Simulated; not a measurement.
## Geometry relaxation of SbP$_{3}$ (part 1 of 3)

SbP$_{3}$ (P1, 8 atoms in the cell), computed with DFT PBE, scalar-relativistic, plane waves, PAW.

The structure was made by swapping elements on the sites of another compound; it need not be a known phase. The run did not end well. It belongs to a series of runs on one base structure; here: ReO3 type (Pm-3m, No. 221); cell x2, atoms moved at random (sigma 0.05 Å) and cell strained at random (1.5 %), then relaxed without symmetry.

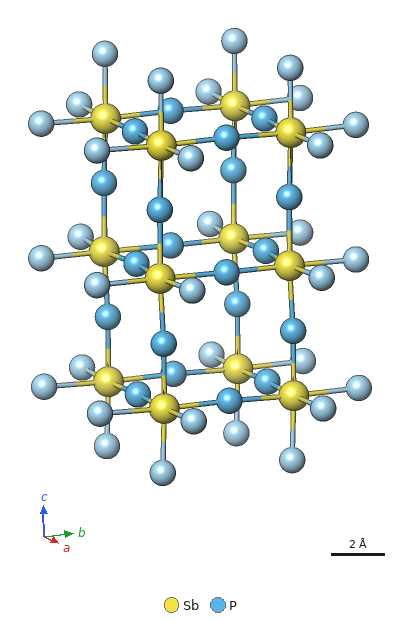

*The starting structure (ball-and-stick view of the cell of the calculation, seen slightly off an axis; neighbours outside the cell are drawn fainter).*

Input:
```yaml
crystal:
  lattice:
    - [5.2404669736, 0.0683448244, -0.0703912146]
    - [0.0683448244, 5.2804074736, 0.0295149504]
    - [-0.1407824292, 0.0590299007, 10.1134469462]
  atoms:
    - { symbol: Sb, position: [-0.017364985, 0.0099725356, -0.0017874917] }
    - { symbol: Sb, position: [-0.006956167, -0.0163752468, 0.4951530674] }
    - { symbol: P, position: [0.517828462, 1.0067156308, 0.501504158] }
    - { symbol: P, position: [0.5101145778, 1.0097857432, 0.0034814443] }
    - { symbol: P, position: [-0.0001159491, 0.5053036544, 0.0051851774] }
    - { symbol: P, position: [0.0062445308, 0.4919021753, 0.4948921371] }
    - { symbol: P, position: [0.0027295274, 0.0024039816, 0.2467763996] }
    - { symbol: P, position: [-0.012479997, -0.0097084741, 0.7547951078] }
basis:
  ecutwfc: 420
kpoints:
  mp_grid: { grid: [6, 6, 4] }
hamiltonian:
  xc: pbe
scf:
  occupations: { method: gaussian, width: 0.1 }
output:
  forces: true
  stress: true
  eigenvalues: true
relax:
  adjacent_minimum: "off"
  f_tol: 0.015
  max_steps: 120
  cell: { stress_tol: 0.15 }
```

Run as:
```bash
dft run input.yaml --threads 1 --pin off --max-ram 2560MiB --backend cpu --events-out ev --progress --plain --runs-dir out
```

The program's output:
```
Engine: dft, x86_64-unknown-linux-gnu
Pseudopotentials: kind: paw
Pseudopotential: Sb, paw, valence charge 15, recommended cutoff 420 eV (normal), Sb.paw
Pseudopotential: P, paw, valence charge 5, recommended cutoff 420 eV (normal), P.paw
Functional definition: PBE
  parameter kappa = 0.804
  parameter beta = 0.06672455060314922
  exchange = pbe_x(kappa = kappa, mu = beta*pi^2/3)
  correlation = pbe_c(beta = beta)
Crystal: 8 atoms, lattice volume = 279.748 Å³
Basis set: ecut = 420 eV, 5453 PW (Γ), exchange–correlation on 72×72×144 points (8 copies of the dense FFT grid, shifted against one another)
Bands: 38, of which v1, the nominal top of the filled ones, is band 30 counted from 1 (29 counted from 0)
Symmetry: 1 space group operations
Space group: P1 (ITA 1), of the structure as read, at distance tolerance 6.5e-5 Å
k-points: 76 of 144 (time reversal used)
Non-local potential: Sb, projectors of the file, l = 0: 2, l = 1: 2, l = 2: 2, l = 3: 2
Non-local potential: P, projectors of the file, l = 0: 2, l = 1: 2, l = 2: 2
PAW form: soft (Blöchl's): semilocal exchange-correlation on the pseudo side does not see the compensation charge
PAW one-centre angular grid: Sb, 590 points (default); XC on 64 Gauss nodes
PAW one-centre angular grid: P, 110 points (default); XC on 64 Gauss nodes
Initial density: superposition of atomic densities (neutral atoms: chi_scale 0, normalization atom), corrected by the library's trained network
Initial wavefunctions: pseudopotential atomic-orbital guess
Functional: x = pbe(κ = 0.804, μ = 0.2195149727645171), c = pbe(β = 0.06672455060314922)
SCF iter   1: F=—  HF=-17490.403666 eV  |F-HF|=—  |Δ(HF+E_count)|=         —  Δρ=2.95e-3  dr2=7.40e-2  ethr=1.77e-3  ⟨swp⟩=10.8  Hψ=15895  notcnv=0
preconditioner: auto → LDOS  [metal: Δε(μ)=0.001 eV  Ē_g=6.284 eV  σ=0.100 eV  W_gap=0.01  n_scr=44 (ndim 8)  ℏωp=14.0 eV  f_vac=0.143  D(μ)=9.32/eV (n_scr^D=60)  β→1.0]
SCF iter   2: F=—  HF=-17490.421643 eV  |F-HF|=—  |Δ(HF+E_count)|=   1.80e-2  Δρ=1.33e-3  dr2=6.89e-3  ethr=1.23e-4  ⟨swp⟩=2.2  Hψ=5006  notcnv=0  defer=21
SCF iter   3: F=—  HF=-17490.421181 eV  |F-HF|=—  |Δ(HF+E_count)|=   4.62e-4  Δρ=5.65e-4  dr2=1.71e-3  ethr=1.15e-5  ⟨swp⟩=2.0  Hψ=5085  notcnv=0  defer=21
SCF iter   4: F=—  HF=-17490.420862 eV  |F-HF|=—  |Δ(HF+E_count)|=   3.19e-4  Δρ=1.56e-4  dr2=1.24e-4  ethr=2.84e-6  ⟨swp⟩=2.0  Hψ=5133  notcnv=0  defer=21
SCF iter   5: F=—  HF=-17490.420863 eV  |F-HF|=—  |Δ(HF+E_count)|=   1.30e-6  Δρ=5.46e-5  dr2=1.45e-5  ethr=2.06e-7  ⟨swp⟩=2.1  Hψ=5167  notcnv=0  defer=21
SCF iter   6: F=—  HF=-17490.420944 eV  |F-HF|=—  |Δ(HF+E_count)|=   8.02e-5  Δρ=1.70e-5  dr2=1.60e-6  ethr=2.42e-8  ⟨swp⟩=3.0  Hψ=5714  notcnv=0  defer=21
SCF iter   7: F=—  HF=-17490.420944 eV  |F-HF|=—  |Δ(HF+E_count)|=   4.09e-7  Δρ=6.86e-6  dr2=1.99e-7  ethr=2.67e-9  ⟨swp⟩=3.0  Hψ=6035  notcnv=0  defer=21
SCF iter   8: F=-17490.420944 eV  HF=-17490.420944 eV  |F-HF|=5.35e-10  |Δ(HF+E_count)|=   2.75e-9  Δρ=1.92e-6  dr2=1.47e-8  ethr=1.67e-10  ⟨swp⟩=10.7  Hψ=14117  notcnv=0
SCF 1 converged in 8 iterations: F = -17490.420944 eV  dr2 = 1.47e-8
  greatest PAW one-centre occupation: 0.996 electrons in one spin orbital (limit 2), on the Sb atom at site 0 (counted from 0), in its partial waves of l = 2
relax step   1: F+E_penalty+E_count = -17490.42094401 eV  Δ(F+E_penalty+E_count) = +0.000e0 eV  max|allowed force component| = 7.410e-1 eV/Å  Δτ_max = 0.0000 Å  P = -0.387 GPa  Ω = 279.748 Å³  (8 SCF iters, dr2 threshold 1.00e-7 eV, accepted)
Crystal: 8 atoms, lattice volume = 270.463 Å³
Basis set: ecut = 420 eV, 5301 PW (Γ), exchange–correlation on 72×72×144 points (8 copies of the dense FFT grid, shifted against one another)
Initial density: handed on by an earlier stage of this run
Initial wavefunctions: those handed on with the density
iter 1 solved again at ethr=2.27e-4 eV; its pass at ethr=3.10e-3 eV (dr2=1.36e-1 eV) is discarded
SCF iter   1: F=—  HF=-17491.344935 eV  |F-HF|=—  |Δ(HF+E_count)|=         —  Δρ=5.84e-3  dr2=1.36e-1  ethr=2.27e-4  ⟨swp⟩=1.4  Hψ=18956  notcnv=0
preconditioner: auto → LDOS  [metal: Δε(μ)=0.006 eV  Ē_g=6.436 eV  σ=0.100 eV  W_gap=0.04  n_scr=44 (ndim 8)  ℏωp=14.3 eV  f_vac=0.131  D(μ)=7.21/eV (n_scr^D=48)  β→1.0]
SCF iter   2: F=—  HF=-17491.332762 eV  |F-HF|=—  |Δ(HF+E_count)|=   1.22e-2  Δρ=2.74e-3  dr2=3.77e-2  ethr=2.26e-4  ⟨swp⟩=3.6  Hψ=6102  notcnv=0
SCF iter   3: F=—  HF=-17491.328101 eV  |F-HF|=—  |Δ(HF+E_count)|=   4.66e-3  Δρ=1.11e-3  dr2=7.63e-3  ethr=6.28e-5  ⟨swp⟩=2.0  Hψ=5764  notcnv=0
SCF iter   4: F=—  HF=-17491.326253 eV  |F-HF|=—  |Δ(HF+E_count)|=   1.85e-3  Δρ=2.61e-4  dr2=4.33e-4  ethr=1.27e-5  ⟨swp⟩=2.0  Hψ=5188  notcnv=0
SCF iter   5: F=—  HF=-17491.326267 eV  |F-HF|=—  |Δ(HF+E_count)|=   1.36e-5  Δρ=9.20e-5  dr2=5.36e-5  ethr=7.21e-7  ⟨swp⟩=2.0  Hψ=3903  notcnv=0
SCF iter   6: F=—  HF=-17491.326268 eV  |F-HF|=—  |Δ(HF+E_count)|=   1.86e-6  Δρ=2.27e-5  dr2=2.48e-6  ethr=8.94e-8  ⟨swp⟩=2.9  Hψ=5365  notcnv=0
SCF iter   7: F=-17491.326269 eV  HF=-17491.326269 eV  |F-HF|=1.42e-9  |Δ(HF+E_count)|=   2.20e-7  Δρ=7.58e-6  dr2=2.04e-7  ethr=1.33e-9  ⟨swp⟩=10.4  Hψ=15256  notcnv=0
SCF 2 converged in 7 iterations: F = -17491.326269 eV  dr2 = 2.04e-7
relax step   2: F+E_penalty+E_count = -17491.32626858 eV  Δ(F+E_penalty+E_count) = -9.053e-1 eV  max|allowed force component| = 8.140e-1 eV/Å  Δτ_max = 0.1948 Å  P = -0.289 GPa  Ω = 270.463 Å³  energy of the carried Pulay correction = +1.042e-3 eV  (7 SCF iters, dr2 threshold 8.00e-7 eV, accepted)
Crystal: 8 atoms, lattice volume = 264.943 Å³
Basis set: ecut = 420 eV, 5201 PW (Γ), exchange–correlation on 72×72×144 points (8 copies of the dense FFT grid, shifted against one another)
iter 1 solved again at ethr=1.51e-4 eV; its pass at ethr=3.10e-3 eV (dr2=9.03e-2 eV) is discarded
SCF iter   1: F=—  HF=-17492.536715 eV  |F-HF|=—  |Δ(HF+E_count)|=         —  Δρ=5.19e-3  dr2=8.90e-2  ethr=1.51e-4  ⟨swp⟩=1.2  Hψ=19384  notcnv=0
preconditioner: auto → LDOS  [metal: Δε(μ)=0.004 eV  Ē_g=6.585 eV  σ=0.100 eV  W_gap=0.02  n_scr=44 (ndim 8)  ℏωp=14.4 eV  f_vac=0.130  D(μ)=5.64/eV (n_scr^D=36)  β→1.0]
SCF iter   2: F=—  HF=-17492.527984 eV  |F-HF|=—  |Δ(HF+E_count)|=   8.73e-3  Δρ=1.61e-3  dr2=1.26e-2  ethr=1.48e-4  ⟨swp⟩=2.0  Hψ=4463  notcnv=0
SCF iter   3: F=—  HF=-17492.527109 eV  |F-HF|=—  |Δ(HF+E_count)|=   8.75e-4  Δρ=7.59e-4  dr2=3.25e-3  ethr=2.11e-5  ⟨swp⟩=2.0  Hψ=5203  notcnv=0
SCF iter   4: F=—  HF=-17492.526310 eV  |F-HF|=—  |Δ(HF+E_count)|=   7.99e-4  Δρ=1.80e-4  dr2=1.74e-4  ethr=5.42e-6  ⟨swp⟩=2.0  Hψ=5173  notcnv=0
SCF iter   5: F=—  HF=-17492.526342 eV  |F-HF|=—  |Δ(HF+E_count)|=   3.25e-5  Δρ=5.50e-5  dr2=1.88e-5  ethr=2.90e-7  ⟨swp⟩=3.0  Hψ=5912  notcnv=0
SCF iter   6: F=—  HF=-17492.526343 eV  |F-HF|=—  |Δ(HF+E_count)|=   6.88e-7  Δρ=1.68e-5  dr2=1.40e-6  ethr=3.13e-8  ⟨swp⟩=2.1  Hψ=4965  notcnv=0
SCF iter   7: F=-17492.526343 eV  HF=-17492.526343 eV  |F-HF|=8.67e-9  |Δ(HF+E_count)|=   1.70e-7  Δρ=5.54e-6  dr2=1.10e-7  ethr=1.33e-9  ⟨swp⟩=9.1  Hψ=13521  notcnv=0
SCF 3 converged in 7 iterations: F = -17492.526343 eV  dr2 = 1.10e-7
relax step   3: F+E_penalty+E_count = -17492.52634336 eV  Δ(F+E_penalty+E_count) = -1.200e0 eV  max|allowed force component| = 1.120e0 eV/Å  Δτ_max = 0.2000 Å  P = -0.602 GPa  Ω = 264.943 Å³  energy of the carried Pulay correction = +1.679e-3 eV  (7 SCF iters, dr2 threshold 8.00e-7 eV, accepted)
Crystal: 8 atoms, lattice volume = 259.541 Å³
Basis set: ecut = 420 eV, 5079 PW (Γ), exchange–correlation on 72×72×144 points (8 copies of the dense FFT grid, shifted against one another)
iter 1 solved again at ethr=1.92e-4 eV; its pass at ethr=3.10e-3 eV (dr2=1.15e-1 eV) is discarded
SCF iter   1: F=—  HF=-17494.015319 eV  |F-HF|=—  |Δ(HF+E_count)|=         —  Δρ=5.77e-3  dr2=1.16e-1  ethr=1.92e-4  ⟨swp⟩=1.3  Hψ=19203  notcnv=0
preconditioner: auto → LDOS  [metal: Δε(μ)=0.006 eV  Ē_g=6.777 eV  σ=0.100 eV  W_gap=0.03  n_scr=46 (ndim 8)  ℏωp=14.6 eV  f_vac=0.129  D(μ)=4.85/eV (n_scr^D=28)  β→1.0]
SCF iter   2: F=—  HF=-17494.002622 eV  |F-HF|=—  |Δ(HF+E_count)|=   1.27e-2  Δρ=1.84e-3  dr2=1.71e-2  ethr=1.92e-4  ⟨swp⟩=2.0  Hψ=4705  notcnv=0
SCF iter   3: F=—  HF=-17494.000251 eV  |F-HF|=—  |Δ(HF+E_count)|=   2.37e-3  Δρ=7.70e-4  dr2=3.94e-3  ethr=2.86e-5  ⟨swp⟩=2.4  Hψ=5448  notcnv=0
SCF iter   4: F=—  HF=-17493.999351 eV  |F-HF|=—  |Δ(HF+E_count)|=   9.00e-4  Δρ=1.69e-4  dr2=1.45e-4  ethr=6.57e-6  ⟨swp⟩=3.0  Hψ=6011  notcnv=0
SCF iter   5: F=—  HF=-17493.999404 eV  |F-HF|=—  |Δ(HF+E_count)|=   5.35e-5  Δρ=4.76e-5  dr2=1.04e-5  ethr=2.42e-7  ⟨swp⟩=2.8  Hψ=5219  notcnv=0
SCF iter   6: F=—  HF=-17493.999407 eV  |F-HF|=—  |Δ(HF+E_count)|=   2.36e-6  Δρ=1.53e-5  dr2=1.05e-6  ethr=1.74e-8  ⟨swp⟩=2.0  Hψ=5228  notcnv=0
SCF iter   7: F=-17493.999407 eV  HF=-17493.999407 eV  |F-HF|=1.41e-8  |Δ(HF+E_count)|=   2.08e-7  Δρ=4.43e-6  dr2=7.87e-8  ethr=1.33e-9  ⟨swp⟩=8.7  Hψ=13359  notcnv=0
SCF 4 converged in 7 iterations: F = -17493.999407 eV  dr2 = 7.87e-8
  greatest PAW one-centre occupation: 0.996 electrons in one spin orbital (limit 2), on the Sb atom at site 1 (counted from 0), in its partial waves of l = 2
relax step   4: F+E_penalty+E_count = -17493.99940702 eV  Δ(F+E_penalty+E_count) = -1.473e0 eV  max|allowed force component| = 1.332e0 eV/Å  Δτ_max = 0.1996 Å  P = -1.243 GPa  Ω = 259.541 Å³  energy of the carried Pulay correction = +2.314e-3 eV  (7 SCF iters, dr2 threshold 8.00e-7 eV, accepted)
Crystal: 8 atoms, lattice volume = 251.841 Å³
Basis set: ecut = 420 eV, 4915 PW (Γ), exchange–correlation on 72×72×144 points (8 copies of the dense FFT grid, shifted against one another)
iter 1 solved again at ethr=2.31e-4 eV; its pass at ethr=3.10e-3 eV (dr2=1.39e-1 eV) is discarded
SCF iter   1: F=—  HF=-17495.424924 eV  |F-HF|=—  |Δ(HF+E_count)|=         —  Δρ=5.86e-3  dr2=1.38e-1  ethr=2.31e-4  ⟨swp⟩=1.2  Hψ=19212  notcnv=0
preconditioner: auto → LDOS  [metal: Δε(μ)=0.004 eV  Ē_g=6.988 eV  σ=0.100 eV  W_gap=0.03  n_scr=44 (ndim 8)  ℏωp=14.8 eV  f_vac=0.121  D(μ)=5.26/eV (n_scr^D=34)  β→1.0]
SCF iter   2: F=—  HF=-17495.410272 eV  |F-HF|=—  |Δ(HF+E_count)|=   1.47e-2  Δρ=2.21e-3  dr2=2.05e-2  ethr=2.31e-4  ⟨swp⟩=2.1  Hψ=4570  notcnv=0
SCF iter   3: F=—  HF=-17495.407178 eV  |F-HF|=—  |Δ(HF+E_count)|=   3.09e-3  Δρ=8.38e-4  dr2=4.07e-3  ethr=3.41e-5  ⟨swp⟩=2.4  Hψ=5240  notcnv=0
SCF iter   4: F=—  HF=-17495.406264 eV  |F-HF|=—  |Δ(HF+E_count)|=   9.13e-4  Δρ=2.23e-4  dr2=2.46e-4  ethr=6.78e-6  ⟨swp⟩=2.4  Hψ=5243  notcnv=0
SCF iter   5: F=—  HF=-17495.406284 eV  |F-HF|=—  |Δ(HF+E_count)|=   2.00e-5  Δρ=6.31e-5  dr2=2.30e-5  ethr=4.11e-7  ⟨swp⟩=3.0  Hψ=5700  notcnv=0
SCF iter   6: F=—  HF=-17495.406285 eV  |F-HF|=—  |Δ(HF+E_count)|=   8.14e-7  Δρ=1.80e-5  dr2=1.24e-6  ethr=3.83e-8  ⟨swp⟩=3.0  Hψ=5758  notcnv=0
SCF iter   7: F=-17495.406285 eV  HF=-17495.406285 eV  |F-HF|=3.51e-9  |Δ(HF+E_count)|=   4.17e-7  Δρ=6.02e-6  dr2=1.35e-7  ethr=1.33e-9  ⟨swp⟩=9.0  Hψ=13690  notcnv=0
SCF 5 converged in 7 iterations: F = -17495.406285 eV  dr2 = 1.35e-7
relax step   5: F+E_penalty+E_count = -17495.40628546 eV  Δ(F+E_penalty+E_count) = -1.407e0 eV  max|allowed force component| = 1.203e0 eV/Å  Δτ_max = 0.1949 Å  P = -1.524 GPa  Ω = 251.841 Å³  energy of the carried Pulay correction = +3.243e-3 eV  (7 SCF iters, dr2 threshold 8.00e-7 eV, accepted)
Crystal: 8 atoms, lattice volume = 244.216 Å³
Basis set: ecut = 420 eV, 4785 PW (Γ), exchange–correlation on 72×72×144 points (8 copies of the dense FFT grid, shifted against one another)
iter 1 solved again at ethr=1.57e-4 eV; its pass at ethr=3.10e-3 eV (dr2=9.42e-2 eV) is discarded
SCF iter   1: F=—  HF=-17496.645914 eV  |F-HF|=—  |Δ(HF+E_count)|=         —  Δρ=5.76e-3  dr2=9.56e-2  ethr=1.57e-4  ⟨swp⟩=2.0  Hψ=18715  notcnv=0
preconditioner: auto → LDOS  [metal: Δε(μ)=0.004 eV  Ē_g=7.222 eV  σ=0.100 eV  W_gap=0.02  n_scr=42 (ndim 8)  ℏωp=15.0 eV  f_vac=0.114  D(μ)=5.02/eV (n_scr^D=30)  β→1.0]
SCF iter   2: F=—  HF=-17496.633297 eV  |F-HF|=—  |Δ(HF+E_count)|=   1.26e-2  Δρ=2.52e-3  dr2=2.52e-2  ethr=1.57e-4  ⟨swp⟩=2.1  Hψ=4995  notcnv=0
SCF iter   3: F=—  HF=-17496.628732 eV  |F-HF|=—  |Δ(HF+E_count)|=   4.56e-3  Δρ=8.52e-4  dr2=4.05e-3  ethr=4.21e-5  ⟨swp⟩=2.4  Hψ=4793  notcnv=0
SCF iter   4: F=—  HF=-17496.627837 eV  |F-HF|=—  |Δ(HF+E_count)|=   8.96e-4  Δρ=2.17e-4  dr2=2.26e-4  ethr=6.75e-6  ⟨swp⟩=2.8  Hψ=5354  notcnv=0
SCF iter   5: F=—  HF=-17496.627879 eV  |F-HF|=—  |Δ(HF+E_count)|=   4.24e-5  Δρ=7.14e-5  dr2=2.41e-5  ethr=3.76e-7  ⟨swp⟩=2.9  Hψ=5614  notcnv=0
SCF iter   6: F=—  HF=-17496.627881 eV  |F-HF|=—  |Δ(HF+E_count)|=   2.11e-6  Δρ=2.08e-5  dr2=1.67e-6  ethr=4.02e-8  ⟨swp⟩=2.1  Hψ=5377  notcnv=0
SCF iter   7: F=-17496.627882 eV  HF=-17496.627882 eV  |F-HF|=4.12e-8  |Δ(HF+E_count)|=   3.04e-7  Δρ=6.47e-6  dr2=1.23e-7  ethr=1.33e-9  ⟨swp⟩=9.6  Hψ=14354  notcnv=0
SCF 6 converged in 7 iterations: F = -17496.627882 eV  dr2 = 1.23e-7
relax step   6: F+E_penalty+E_count = -17496.62788175 eV  Δ(F+E_penalty+E_count) = -1.222e0 eV  max|allowed force component| = 1.317e0 eV/Å  Δτ_max = 0.1917 Å  P = -1.044 GPa  Ω = 244.216 Å³  energy of the carried Pulay correction = +4.189e-3 eV  (7 SCF iters, dr2 threshold 8.00e-7 eV, accepted)
Crystal: 8 atoms, lattice volume = 238.345 Å³
Basis set: ecut = 420 eV, 4657 PW (Γ), exchange–correlation on 72×72×144 points (8 copies of the dense FFT grid, shifted against one another)
iter 1 solved again at ethr=2.34e-4 eV; its pass at ethr=3.10e-3 eV (dr2=1.40e-1 eV) is discarded
SCF iter   1: F=—  HF=-17497.645669 eV  |F-HF|=—  |Δ(HF+E_count)|=         —  Δρ=6.84e-3  dr2=1.43e-1  ethr=2.34e-4  ⟨swp⟩=1.2  Hψ=19214  notcnv=0
preconditioner: auto → LDOS  [metal: Δε(μ)=0.008 eV  Ē_g=7.477 eV  σ=0.100 eV  W_gap=0.04  n_scr=40 (ndim 8)  ℏωp=15.2 eV  f_vac=0.112  D(μ)=4.07/eV (n_scr^D=24)  β→1.0]
SCF iter   2: F=—  HF=-17497.628108 eV  |F-HF|=—  |Δ(HF+E_count)|=   1.76e-2  Δρ=3.08e-3  dr2=4.19e-2  ethr=2.34e-4  ⟨swp⟩=2.4  Hψ=4990  notcnv=0
SCF iter   3: F=—  HF=-17497.619570 eV  |F-HF|=—  |Δ(HF+E_count)|=   8.54e-3  Δρ=1.06e-3  dr2=6.29e-3  ethr=6.98e-5  ⟨swp⟩=2.7  Hψ=5446  notcnv=0
SCF iter   4: F=—  HF=-17497.618115 eV  |F-HF|=—  |Δ(HF+E_count)|=   1.45e-3  Δρ=2.45e-4  dr2=3.19e-4  ethr=1.05e-5  ⟨swp⟩=2.7  Hψ=4886  notcnv=0
SCF iter   5: F=—  HF=-17497.618146 eV  |F-HF|=—  |Δ(HF+E_count)|=   3.11e-5  Δρ=7.44e-5  dr2=2.64e-5  ethr=5.31e-7  ⟨swp⟩=2.9  Hψ=5637  notcnv=0
SCF iter   6: F=—  HF=-17497.618146 eV  |F-HF|=—  |Δ(HF+E_count)|=   1.73e-7  Δρ=2.22e-5  dr2=2.13e-6  ethr=4.40e-8  ⟨swp⟩=2.1  Hψ=5322  notcnv=0
SCF iter   7: F=-17497.618146 eV  HF=-17497.618146 eV  |F-HF|=8.24e-9  |Δ(HF+E_count)|=   2.68e-7  Δρ=6.23e-6  dr2=1.41e-7  ethr=1.33e-9  ⟨swp⟩=10.1  Hψ=14903  notcnv=0
SCF 7 converged in 7 iterations: F = -17497.618146 eV  dr2 = 1.41e-7
relax step   7: F+E_penalty+E_count = -17497.61814623 eV  Δ(F+E_penalty+E_count) = -9.903e-1 eV  max|allowed force component| = 1.703e0 eV/Å  Δτ_max = 0.1950 Å  P = +0.234 GPa  Ω = 238.345 Å³  energy of the carried Pulay correction = +4.937e-3 eV  (7 SCF iters, dr2 threshold 8.00e-7 eV, accepted)
```

Time and hardware: the PBE cell relaxation behind this (8 atoms in its input) was stopped at its time limit after 17 min of wall time on one thread of Intel Xeon Platinum 8375C (Ice Lake), with a peak memory of 0.86 GiB. The host was shared, and the program was a development build.
